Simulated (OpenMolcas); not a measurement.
# WO3 (SMILES [O]=[W](=[O])=[O]) in OpenMolcas

Aim: the excited states of WO3.

The results are computed with OpenMolcas 26.06.

### Step 1. The molecule

WO3 has 4 atoms, charge 0, and is taken as a singlet. SMILES: `[O]=[W](=[O])=[O]`. All atoms were displaced at random from a relaxed shape.

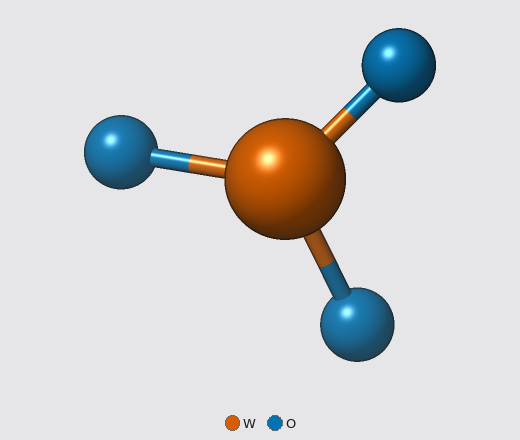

The structure, seen from a chosen angle (tungsten orange, oxygen blue).

### Step 2. The job

step8.inp reads:

```
* O3W CASPT2

&GATEWAY
  Coord
  4
  angstrom
  W       -0.131764       0.111133       0.357354
  O        1.722892       0.048650       0.099422
  O       -0.685597       1.572158      -0.294907
  O       -0.893019      -1.566730      -0.068211
  Basis = ANO-RCC-VDZ
  Group = NoSym
  RICD

&SEWARD

&RASSCF
  FileOrb = $CurrDir/step2.RasOrb
  Spin = 1
  Nactel = 4 0 0
  Inactive = 47
  Ras2 = 4
  CIRoot = 4 4 1
  Iterations = 1 100
  OrbListing = Nothing
  OrbAppear = Compact

&CASPT2
  Multistate = all
```

Command:

```console
$ export MOLCAS_MEM=1860
$ pymolcas step8.inp > step8.log
```

What it wrote:

```text
--- Start Module: gateway ---

                                              &GATEWAY

                       available to each process: 1.9 GB of memory, 1 thread

++    Symmetry information:
      ---------------------

                    Character Table for C1

                             E
                    a        1  x, y, xy, Rz, z, xz, Ry, yz, Rx, I
--

++    Basis set information:
      ----------------------

      Basis set label: W.ANO-RCC...7S6P4D2F.

      Electronic valence basis set:
      ------------------
      Associated Effective Charge  74.000000 au
      Associated Actual Charge     74.000000 au
      Nuclear Model: Point charge

      Shell  nPrim  nBasis  Cartesian Spherical Contaminant
         s      24       7        X
         p      21       6        X
         d      15       4                 X
         f      11       2                 X

      Basis set label: O.ANO-RCC...3S2P.

      Electronic valence basis set:
      ------------------
      Associated Effective Charge   8.000000 au
      Associated Actual Charge      8.000000 au
      Nuclear Model: Point charge

      Shell  nPrim  nBasis  Cartesian Spherical Contaminant
         s      14       3        X
         p       9       2        X
--

++    Molecular structure info:
      -------------------------

[... 94 lines left out ...]
      Nuclear repulsion energy =  551.40699575
[... 75 lines left out ...]
      No convergence after  1 iterations
[... 11 lines left out ...]
      energy=  -16352.126454
[... 8 lines left out ...]
      energy=  -16352.019558
[... 8 lines left out ...]
      energy=  -16351.995754
[... 8 lines left out ...]
      energy=  -16351.967542
[... 10 lines left out ...]
      Natural orbitals and occupation numbers for root  2
[... 9 lines left out ...]
      *                                                    Final results                                                     *
[... 16 lines left out ...]
      Final state energy(ies):
[... 4 lines left out ...]
::    RASSCF root number  3 Total energy: -16351.99575425
[... 30 lines left out ...]
      Dipole Moment (debye):
[... 194 lines left out ...]
      Von Neumann Entropy (Root   3) =  1.36285
[... 140 lines left out ...]
      Dipole Moment (debye):
[... 79 lines left out ...]
--

      Average orbitals are written to the RASORB file
      Natural orbitals for root   1 are written to the RASORB.1 file
      Natural orbitals for root   2 are written to the RASORB.2 file
      Natural orbitals for root   3 are written to the RASORB.3 file
      Natural orbitals for root   4 are written to the RASORB.4 file
      Spin density orbitals for root   1 are written to the SPDORB.1 file
      Spin density orbitals for root   2 are written to the SPDORB.2 file
      Spin density orbitals for root   3 are written to the SPDORB.3 file
      Spin density orbitals for root   4 are written to the SPDORB.4 file

--- Stop Module: rasscf /rc=_RC_NOT_CONVERGED_ ---
           step8.RasOrb.2 step8.RasOrb.3 step8.RasOrb.4 step8.rasscf.h5 step8.SpdOrb.1 step8.SpdOrb.2 step8.SpdOrb.3 step8.SpdOrb.4 xmldump
--- Module rasscf spent 2 seconds ---

.#######################.
.# Convergence problem #.
.#######################.

    Timing: Wall=26.07 User=24.65 System=1.34
```

Wall time 26 s (1 thread of Arm Neoverse V2, shared host); peak memory 0.61 GiB.

### Step 3. Reading the log

The iterations ended before the threshold was met.

What is wrong: the iteration cap is too low for convergence. To mend it: RASSCF iteration cap default in place of 1.
